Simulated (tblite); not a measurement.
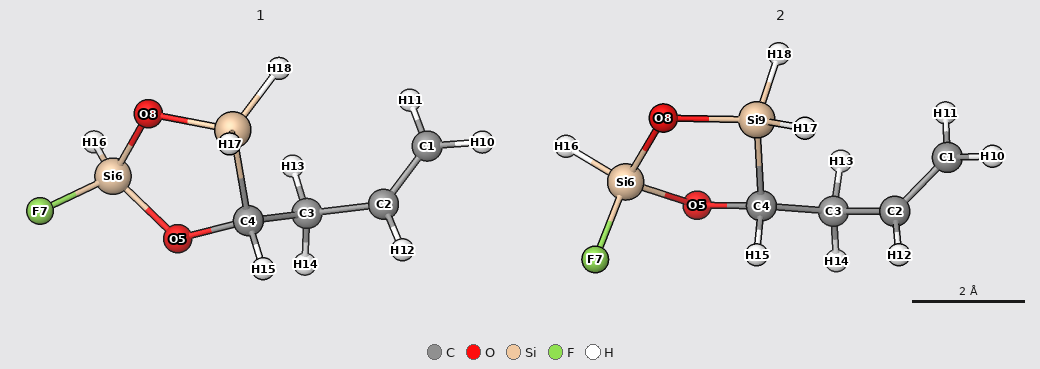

Two geometries of C4H9FO2Si2, drawn at one scale. One is the start of a relaxation, the other its converged end. The picture is a ball-and-stick view, seen at a tilt.

These are results of GFN2-xTB geometry optimisation, gas phase in tblite 0.8.0, not measurements. 

Which one is relaxed?

Structure 1 is the relaxed one. The atom that moves furthest after the best rigid fit is H17 (1.28 Å). Largest moves by element: H 1.28 Å, F 1.17 Å, O 0.94 Å, C 0.59 Å, Si 0.54 Å. Among the contacts that change: O5–Si6 1.732 → 1.610 Å, Si6–F7 1.704 → 1.596 Å, Si6–O8 1.732 → 1.634 Å, C4–Si9 1.848 → 1.934 Å. Among the angles between lasting bonds that change: C4–O5–Si6 104.4° → 118.0°, Si6–O8–Si9 102.9° → 116.3°, O5–Si6–H16 107.9° → 116.3°. Among other motions, torsion angles change about C4–O5 by about 60°, C4–Si9 by about 50°, O5–Si6 by about 45°. After 121 geometry steps the energy has fallen by 28.1 kcal/mol.

The GFN2-xTB geometry optimisation behind this (18 atoms in its input) took 1.9 s of wall time on one thread of Arm Neoverse N1, with a peak memory of 0.18 GiB. The host was shared with other jobs.
